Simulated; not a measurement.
**Run report: Lr, atomic calculation**

- system: atomic lawrencium (Lr) in the configuration [Rn] 5f14 6f1 7s2 (open shells shared over both j by 2j + 1).
- method: Dirac Kohn-Sham, PBEsol, spin-unpolarised, spherical densities, point nucleus (the in-house radial solver)

### Output
```
1s1/2   1   2.0000       -5652.27747905
2s1/2   1   2.0000       -1104.32102131
2p1/2   1   2.0000       -1067.69948347
2p3/2   1   4.0000        -816.23215960
3s1/2   1   2.0000        -288.44855686
3p1/2   1   2.0000        -271.99259878
3p3/2   1   4.0000        -212.34717939
3d3/2   1   4.0000        -187.86943419
3d5/2   1   6.0000        -176.72101285
4s1/2   1   2.0000         -78.24170174
4p1/2   1   2.0000         -70.62996810
4p3/2   1   4.0000         -54.22026714
4d3/2   1   4.0000         -42.63667082
4d5/2   1   6.0000         -39.78635026
4f5/2   1   6.0000         -24.51785889
4f7/2   1   8.0000         -23.71217230
5s1/2   1   2.0000         -18.47835144
5p1/2   1   2.0000         -15.29531030
5p3/2   1   4.0000         -10.92642336
5d3/2   1   4.0000          -6.38107300
5d5/2   1   6.0000          -5.74403062
5f5/2   1   6.0000          -0.70432205
5f7/2   1   8.0000          -0.60677956
6s1/2   1   2.0000          -2.82489883
6p1/2   1   2.0000          -1.85969667
6p3/2   1   4.0000          -1.17770095
7s1/2   1   2.0000          -0.35908767
6f5/2   1   0.4286          -0.01560469
6f7/2   1   0.5714          -0.01560022
Etot -37776.58776451363
Ekin 50234.306401825976
Encl -101235.75678085283
Eh 13811.275176525869
Exc -586.4125620126522
err 1.3147009981749532e-08
it 17
```

### Orbitals

```
orbital  occupation  energy (eV)  ⟨r⟩ (bohr)  outer maximum (bohr)
     1s           2    −153806.3     0.01138               0.00645
     2s           2     −30050.1     0.04690                0.0403
  2p1/2           2     −29053.6     0.03731                0.0277
  2p3/2           4     −22210.8     0.04919                0.0382
     3s           2      −7849.1      0.1231                 0.115
  3p1/2           2      −7401.3      0.1149                 0.106
  3p3/2           4      −5778.3      0.1361                 0.126
  3d3/2           4      −5112.2      0.1165                0.0961
  3d5/2           6      −4808.8      0.1225                 0.101
     4s           2      −2129.1      0.2651                 0.255
  4p1/2           2      −1921.9      0.2620                 0.250
  4p3/2           4      −1475.4      0.3019                 0.288
  4d3/2           4      −1160.2      0.2948                 0.275
  4d5/2           6      −1082.6      0.3060                 0.285
  4f5/2           6     −667.165      0.2873                 0.236
  4f7/2           8     −645.241      0.2926                 0.241
     5s           2     −502.822      0.5349                 0.515
  5p1/2           2     −416.207      0.5497                 0.524
  5p3/2           4     −297.323      0.6331                 0.600
  5d3/2           4     −173.638      0.6869                 0.631
  5d5/2           6     −156.303      0.7149                 0.654
     6s           2      −76.869       1.173                  1.07
  6p1/2           2      −50.605       1.300                  1.16
  6p3/2           4      −32.047       1.584                  1.38
  5f5/2           6      −19.166      0.9759                 0.756
  5f7/2           8      −16.511       1.011                 0.773
     7s           2       −9.771       3.169                  2.77
  6f5/2       0.429       −0.425       17.15                  16.5
  6f7/2       0.571       −0.425       17.15                  16.5
```

### Slater integrals of the outer shells (hartree)

```
       integral   value
F0(6f7/2,6f7/2)  0.0526
F2(6f7/2,6f7/2)  0.0304
F4(6f7/2,6f7/2)  0.0207
F6(6f7/2,6f7/2)  0.0154
F0(6f7/2,6f5/2)  0.0527
F2(6f7/2,6f5/2)  0.0304
F4(6f7/2,6f5/2)  0.0207
F6(6f7/2,6f5/2)  0.0154
G0(6f7/2,6f5/2)  0.0527
G2(6f7/2,6f5/2)  0.0304
G4(6f7/2,6f5/2)  0.0207
G6(6f7/2,6f5/2)  0.0154
F0(6f7/2,7s1/2)  0.0648
G3(6f7/2,7s1/2)  0.0004
```

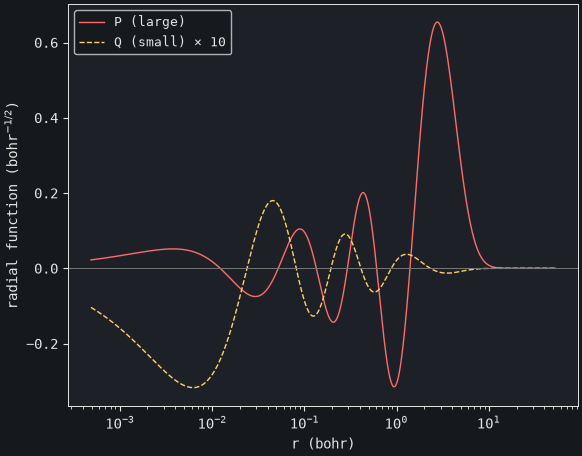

The large and small radial components of the 7s1/2 spinor. The spinor has κ = −1: the large component has l = 0 and 6 radial nodes (r = 0.0123, 0.0523, 0.135, 0.293, 0.609 and 1.40 bohr), the small one has l = 1. The small component carries 0.0059 % of the norm; ⟨r⟩ = 3.17 bohr and the eigenvalue is −9.77 eV.

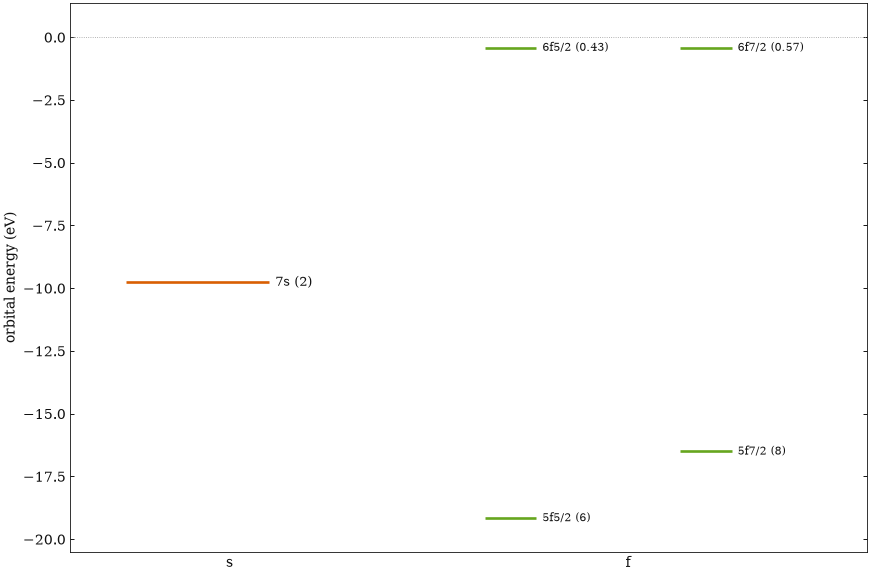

The outer levels are drawn by angular momentum (occupations in brackets, the lower j at the left of each column). The highest occupied level is 6f7/2 at −0.425 eV. From the top down the occupied levels run 6f7/2 (−0.425 eV), 6f5/2 (−0.425 eV), 7s (−9.77 eV), 5f7/2 (−16.5 eV), 5f5/2 (−19.2 eV). Spin-orbit splittings: 6f 0.000122 eV, 5f 2.65 eV.

### Input
```
Z 103
configuration [Rn] 5f14 7s2 6f1
relativity Dirac
functional pbe_sol,pbe_sol
spin unpolarised
j_filling average
nucleus point
c 137.035999084
```

Energies in input and log are in hartree, lengths in bohr.

### Summary

- outcome: converged
- total energy: −37776.5878 hartree
- kinetic energy: 50234.3064 hartree
- electron–nucleus energy: −101235.7568 hartree
- Hartree energy: 13811.2752 hartree
- exchange–correlation energy: −586.412562 hartree
- radius at density 0.001 e/bohr³: 4.56 bohr
- SCF iterations: 17
- hardware: 1 CPU thread, shared host

### Notes

This is an excited configuration.

The run behind this took 0.29 s (wall time) on one thread (processor not recorded).
